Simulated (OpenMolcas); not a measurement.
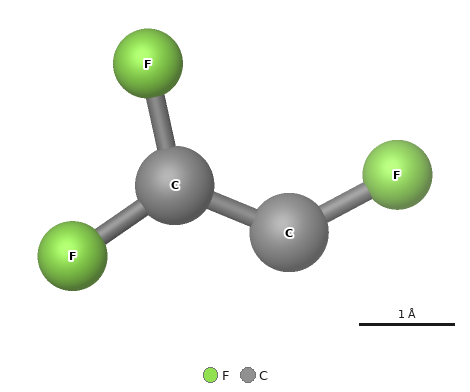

The structure as given in the input (ball-and-stick view, seen on its broad side).

Run report: C2F3, single-point calculation (part 1 of 2)

C2F3, multiplicity 2, SMILES F[C]=C(F)F, computed with CASSCF/ANO-R1, sfX2C (OpenMolcas 26.06).

The geometry comes from this level: PBE0-D4/def2-TZVP.

**Input file**
```
&GATEWAY
Coord=geom.xyz
Basis=ANO-R0
Group=NoSym
&SEWARD
&RASSCF
FileOrb=$CurrDir/step1.RasOrb
Alter=2
1 7 19
1 21 22
Spin=2
Nactel=3 0 0
Inactive=18
Ras2=3
OrbListing=Nothing
>>> COPY $Project.RunFile RUNFIL1
>>> COPY $Project.RasOrb INPORB
&GATEWAY
Coord=geom.xyz
Basis=ANO-R1
Group=NoSym
&SEWARD
>>> COPY $Project.RunFile RUNFIL2
&EXPBAS
&RASSCF
FileOrb=$Project.ExpOrb
Spin=2
Nactel=3 0 0
Inactive=18
Ras2=3
OrbListing=Nothing
```

**File geom.xyz**
```
5

F      0.577720    -1.033470     1.511080
C      0.506940     0.038840     0.785720
C     -0.126500     0.247860    -0.343200
F     -0.848620    -0.650470    -0.980670
F     -0.109540     1.397240    -0.972920
```

Run on 1 thread of Arm Neoverse V2, 112 GiB of memory available, shared host.

Run as:
```bash
export MOLCAS_MEM=1860
pymolcas step2.inp > step2.log
```

**Log**
```
--- Start Module: gateway ---

                                              &GATEWAY

                       available to each process: 1.9 GB of memory, 1 thread

++    Symmetry information:
      ---------------------

                    Character Table for C1

                             E
                    a        1  x, y, xy, Rz, z, xz, Ry, yz, Rx, I
--

++    Basis set information:
      ----------------------

      Basis set label: F.ANO-R...2S1P.

      Electronic valence basis set:
      ------------------
      Associated Effective Charge   9.000000 au
      Associated Actual Charge      9.000000 au
      Nuclear Model: Finite nucleus - Gaussian distribution
        Gaussian exponent, Xi/bohr**(-2):  5.35469E+08

      Shell  nPrim  nBasis  Cartesian Spherical Contaminant
         s      13       2        X
         p       8       1        X

      Basis set label: C.ANO-R...2S1P.

      Electronic valence basis set:
      ------------------
      Associated Effective Charge   6.000000 au
      Associated Actual Charge      6.000000 au
      Nuclear Model: Finite nucleus - Gaussian distribution
        Gaussian exponent, Xi/bohr**(-2):  6.80775E+08

      Shell  nPrim  nBasis  Cartesian Spherical Contaminant
         s      12       2        X
         p       7       1        X

      Basis set label: F.ANO-R...2S1P.

      Electronic valence basis set:
      ------------------
      Associated Effective Charge   9.000000 au
      Associated Actual Charge      9.000000 au
      Nuclear Model: Finite nucleus - Gaussian distribution
        Gaussian exponent, Xi/bohr**(-2):  5.35469E+08

      Shell  nPrim  nBasis  Cartesian Spherical Contaminant
         s      13       2        X
         p       8       1        X
--

++    Molecular structure info:
      -------------------------

                    ************************************************
                    **** Cartesian Coordinates / bohr, angstrom ****
                    ************************************************

     Center  Label                x              y              z                     x              y              z
        1      F1               1.091733      -1.952975       2.855527              0.577720      -1.033470       1.511080
        2      C2               0.957978       0.073397       1.484796              0.506940       0.038840       0.785720
        3      C3              -0.239050       0.468388      -0.648554             -0.126500       0.247860      -0.343200
        4      F4              -1.603659      -1.229210      -1.853198             -0.848620      -0.650470      -0.980670
        5      F5              -0.207001       2.640401      -1.838552             -0.109540       1.397240      -0.972920

                    ***************************************
                    *    InterNuclear Distances / bohr    *
                    ***************************************

               1 F1            2 C2            3 C3            4 F4            5 F5
    1 F1       0.000000
    2 C2       2.450098        0.000000
    3 C3       4.462350        2.477917        0.000000
    4 F4       5.473670        4.404653        2.489008        0.000000
    5 F5       6.694789        4.357904        2.476846        4.113971        0.000000

                    *******************************************
                    *    InterNuclear Distances / angstrom    *
                    *******************************************

               1 F1            2 C2            3 C3            4 F4            5 F5
    1 F1       0.000000
    2 C2       1.296536        0.000000
    3 C3       2.361374        1.311257        0.000000
    4 F4       2.896542        2.330842        1.317126        0.000000
    5 F5       3.542730        2.306103        1.310690        2.177020        0.000000

                    **************************************
                    *    Valence Bond Angles / degree    *
                    **************************************
                          Atom centers                 Phi
                      1 F1       2 C2       3 C3       129.78
                      2 C2       3 C3       4 F4       124.95
                      2 C2       3 C3       5 F5       123.17
                      4 F4       3 C3       5 F5       111.88

           ***************************************************************
           *              Valence Dihedral Angles / degree               *
           ***************************************************************
                    Atom centers                       Phi1     Phi2     Theta
           1 F1       2 C2       3 C3       4 F4        129.78   124.95     0.01
           1 F1       2 C2       3 C3       5 F5        129.78   123.17  -180.00
--

            Nuclear Potential Energy            163.40394375 au

--- Stop Module: gateway /rc=_RC_ALL_IS_WELL_ ---

--- Start Module: seward ---

                                              &SEWARD

                       available to each process: 1.9 GB of memory, 1 thread

               SEWARD will generate:
                  Multipole Moment integrals up to order  2
                  Kinetic Energy integrals
                  Nuclear Attraction integrals (finite nuclei - Gaussian type)
                  One-Electron Hamiltonian integrals
                  Velocity integrals
                  Relativistic X2C integrals
                  Orbital angular momentum around ( -0.0621  -0.0468  -0.0723 )
                  Velocity quadrupole around ( -0.0621  -0.0468  -0.0723 )
                  Atomic mean-field integrals
                  Two-Electron Repulsion integrals

                   Integrals are discarded if absolute value <: 1.00E-14
                   Integral cutoff threshold is set to       <: 1.00E-16

            Nuclear Potential Energy            163.40394375 au

      Basis set specifications :
      Symmetry species         a
      Basis functions           25

--- Stop Module: seward /rc=_RC_ALL_IS_WELL_ ---
--- Module seward spent 1 second ---

--- Start Module: rasscf ---

                                              &RASSCF

                       available to each process: 1.9 GB of memory, 1 thread

      Header of the ONEINT file:
      --------------------------

      OrdInt status: non-squared

      Cartesian coordinates in angstrom:
      -----------------------------------------------------
      No.  Label        X            Y            Z
      -----------------------------------------------------
       1   F1         0.57772000  -1.03347000   1.51108000
       2   C2         0.50694000   0.03884000   0.78572000
       3   C3        -0.12650000   0.24786000  -0.34320000
       4   F4        -0.84862000  -0.65047000  -0.98067000
       5   F5        -0.10954000   1.39724000  -0.97292000
      -----------------------------------------------------
      Nuclear repulsion energy =  163.40394375

++    Wave function specifications:
      -----------------------------

      Number of closed shell electrons          36
      Number of electrons in active shells       3
      Max number of holes in RAS1 space          0
      Max nr of electrons in RAS3 space          0
      Number of inactive orbitals               18
      Number of active orbitals                  3
      Number of secondary orbitals               4
      Spin quantum number                      0.5
      State symmetry                             1
--

++    Orbital specifications:
      -----------------------

      Symmetry species                           1
                                                 a
      Frozen orbitals                            0
      Inactive orbitals                         18
      Active orbitals                            3
      RAS1 orbitals                              0
      RAS2 orbitals                              3
      RAS3 orbitals                              0
      Secondary orbitals                         4
      Deleted orbitals                           0
      Number of basis functions                 25
--

++    CI expansion specifications:
      ----------------------------

      Number of CSFs                             8
      Number of determinants                     9
      Number of root(s) required                 1
      Root chosen for geometry opt.              1
      CI root used                               1

      highest root included in the CI            1
      max. size of the explicit Hamiltonian      8
--

++    Optimization specifications:
      ----------------------------

      RASSCF algorithm: Conventional
      Maximum number of macro iterations       200
      Maximum number of SX iterations          100
      Threshold for RASSCF energy            1.000E-08
      Threshold for max MO rotation          1.000E-01
      Threshold for max BLB element          1.000E-04
      Level shift parameter                  5.000E-01
      Make Quasi-Newton update
--

      The MO-coefficients are taken from the file:
      step1.RasOrb
      Title: RASSCF canonical orbitals for CASPT2

      Total molecular charge    0.00

      Molecular orbitals exchanged:
        In symmetry  1 :   7  19
        In symmetry  1 :  21  22

      ************************************************************************************************************************
      *                                            Wave function control section                                             *
      ************************************************************************************************************************

                                         RASSCF iterations: Energy and convergence statistics
                                         ----------------------------------------------------

          iter iter root      energy       change     param      element    value   shift minimum  type update hh:mm:ss
 Nr of preliminary CI iterations:   1
        1   1    5    1  -373.87403090    0.00E+00   5.10E-01*  21  24 1  1.69E-03*  0.32   0.00    SX    NO    0:00:00
        2   1    9    1  -373.88578864   -1.18E-02*  2.05E-01*  11  19 1 -7.23E-03*  0.32   0.00    SX    NO    0:00:00
        3   1    7    1  -373.89076216   -4.97E-03* -9.58E-02   11  19 1 -5.53E-03*  0.32   0.00    SX    NO    0:00:00
        4   1    7    1  -373.89211783   -1.36E-03*  4.84E-02   11  21 1 -3.98E-03*  0.32   0.00    SX    NO    0:00:00
        5   1    7    1  -373.89251274   -3.95E-04*  4.62E-02   11  21 1 -3.64E-03*  0.32   2.08    LS   YES    0:00:00
        6   1    7    1  -373.89266847   -1.56E-04*  7.81E-03   11  21 1 -3.29E-03*  0.32   1.15    QN   YES    0:00:00
        7   1    7    1  -373.89268244   -1.40E-05*  3.23E-03   11  21 1 -1.33E-03*  0.32   1.39    QN   YES    0:00:00
        8   1    6    1  -373.89268564   -3.20E-06*  1.49E-03   14  22 1  1.37E-04*  0.32   1.13    QN   YES    0:00:00
        9   1    6    1  -373.89268599   -3.49E-07* -1.94E-03   14  22 1  1.59E-04*  0.32   1.43    QN   YES    0:00:00
       10   1    6    1  -373.89268617   -1.74E-07*  1.49E-04   11  21 1  1.02E-04*  0.32   0.91    QN   YES    0:00:00
       11   1    5    1  -373.89268620   -3.67E-08* -4.54E-04   15  20 1  4.08E-05   0.32   1.77    QN   YES    0:00:00
       12   1    5    1  -373.89268622   -1.77E-08* -1.02E-04   11  21 1 -2.68E-05   0.32   1.13    QN   YES    0:00:00
       13   1    4    1  -373.89268622   -2.28E-09  -4.50E-05   11  21 1 -1.28E-05   0.32   1.54    QN   YES    0:00:00
      Convergence after 13 iterations
       14   1    4    1  -373.89268622   -4.88E-10  -4.50E-05    7  22 1  2.39E-06   0.32   1.54    QN   YES    0:00:00

      ************************************************************************************************************************
                                                      Wave function printout:
                       occupation of active orbitals, and spin coupling of open shells (u,d: Spin up or down)
      ************************************************************************************************************************

      Note: transformation to natural orbitals
      has been made, which may change the order of the CSFs.

      printout of CI-coefficients larger than  0.05 for root  1
      energy=    -373.892686
      conf/sym  111     Coeff  Weight
             1  2u0  -0.99458 0.98920
             8  0u2  -0.09669 0.00935

      Natural orbitals and occupation numbers for root  1
      sym 1:   1.979140   1.000165   0.020695

      ************************************************************************************************************************
      *                                                    Final results                                                     *
      ************************************************************************************************************************

++    Final optimization conditions:
      ------------------------------

      Average CI energy                            -373.89268622
      RASSCF energy for state  1                   -373.89268622
      Super-CI energy                                -0.00000000
      RASSCF energy change                           -0.00000000
      Max change in MO coefficients               3.599E-05
      Max non-diagonal density matrix element    -4.501E-05
      Maximum BLB matrix element                  2.389E-06
      (orbital pair   7,  22 in symmetry   1)
      Norm of electronic gradient            6.240E-06
--

      Final state energy(ies):
      ------------------------

::    RASSCF root number  1 Total energy:   -373.89268622
      Von Neumann Entropy (Root   1) =  0.58317

      Mulliken population analysis for root number:  1
      -----------------------------------------------

++    Molecular charges:
      ------------------

      Mulliken charges per centre
      ---------------------------

                F1      C2      C3      F4      F5
      Total    9.0815  5.9043  5.7712  9.1211  9.1220

      N-E     -0.0815  0.0957  0.2288 -0.1211 -0.1220

      Total electronic charge=   39.000000

      Total            charge=   -0.000000
--

      Expectation values of various properties for root number:  1
      -----------------------------------------------------------

++    Molecular properties:
      ---------------------

      Charge (e):
                      =   -0.0000
      Dipole Moment (debye):
      Origin of the operator (angstrom)=   -0.0329   -0.0248   -0.0382
                   X=  1.2958E-01               Y= -8.3832E-02               Z=  2.5438E-01           Total=  2.9753E-01
      Quadrupole Moment (debye*angstrom):
      Origin of the operator (angstrom)=   -0.0329   -0.0248   -0.0382
                  XX= -2.4768E+01              XY= -1.3702E-01              XZ= -2.5486E-01              YY= -2.5737E+01
                  YZ=  4.5512E-01              ZZ= -2.5225E+01
      In traceless form (debye*angstrom)
                  XX=  7.1341E-01              XY= -2.0553E-01              XZ= -3.8229E-01              YY= -7.4112E-01
                  YZ=  6.8269E-01              ZZ=  2.7707E-02
--

      Mulliken spin population analysis for root number:  1
      ---------------------------------------------------

++    Molecular charges:
      ------------------

      Mulliken spin population per centre
      ---------------------------

                F1      C2      C3      F4      F5
      Total    0.0841  0.8773  0.0108  0.0249  0.0029

      Total electronic spin=    1.000000
--

      LoProp population analysis for root number:  1
      -----------------------------------------------

++    LoProp analysis:
      ----------------

++    Static properties:
      ------------------

      LoProp Charges per center

                   F1       C2       C3       F4       F5
      Nuclear      9.0000   6.0000   6.0000   9.0000   9.0000
      Electronic  -9.0087  -6.0032  -5.8482  -9.0704  -9.0696

      Total       -0.0087  -0.0032   0.1518  -0.0704  -0.0696
--
```

The OpenMolcas run behind this (5 atoms in its input) took 10 s (wall time) on one thread of Arm Neoverse V2. The machine was shared with other jobs, which can slow a run.
